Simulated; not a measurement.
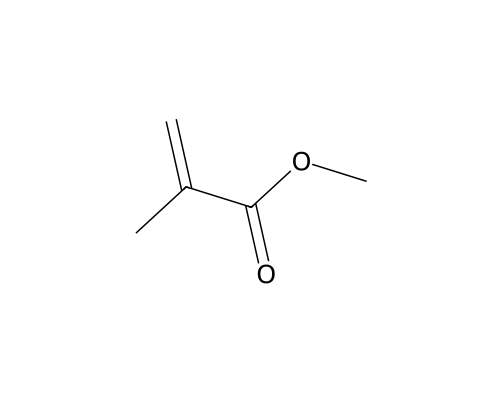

Figure made from data computed with an electronic-structure code.

A structural formula.

**Give its SMILES.**

C=C(C)C(=O)OC

**What is the molecular formula?**

C5H8O2.

Timing: the run behind this (15 atoms in its input) took 22 s on 2 threads of AMD EPYC 7R13. The host was shared, and the program was a development build.
